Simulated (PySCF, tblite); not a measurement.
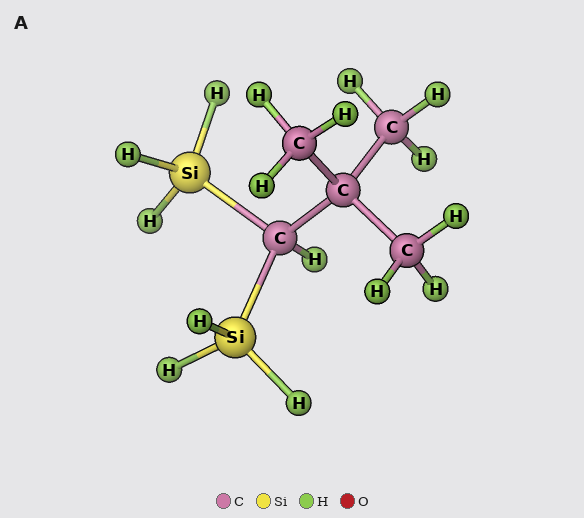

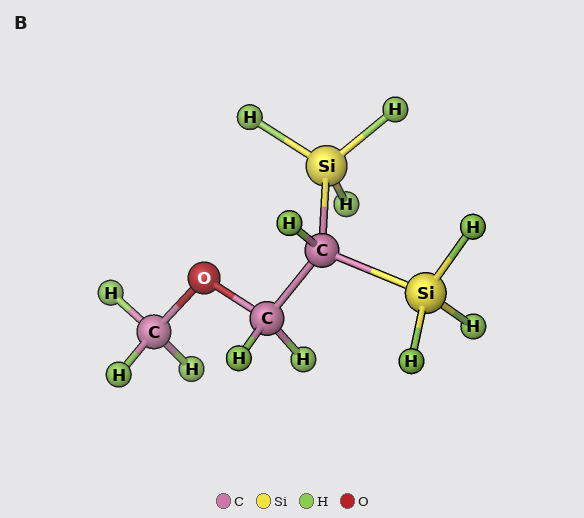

Two related species, optimised with GFN2-xTB; properties computed with PySCF 2.14.0. Both: charge 0, singlet.

Question. Identify both.

Answer. A is C5H16Si2 (CC(C)(C)C([SiH3])[SiH3]), B is C3H12OSi2 (COCC([SiH3])[SiH3]).

Compare them. With PBE0/pcSseg-1: dipole moment (D), HOMO–LUMO gap (eV), HOMO energy (Kohn–Sham orbital) (eV).

| quantity | A | B |
| --- | --- | --- |
| dipole moment (D) | 1.14 | 1.97 |
| HOMO–LUMO gap (eV) | 8.66 | 8.39 |
| HOMO energy (Kohn–Sham orbital) (eV) | −8.09 | −7.71 |

Each is one conformer, and GFN2-xTB frequency runs at these geometries show minima.

The geometry is semi-empirical. Around Si such bond lengths and angles can be off by a tenth of an ångström or more and by several degrees, and values that hang on the shape move with them.

Timing: 4 timed runs behind this (inputs of 18 to 23 atoms) needed 0.63 to 58 s of wall time each, on one thread of Arm Neoverse V1. The hosts were shared, so the times are rough.
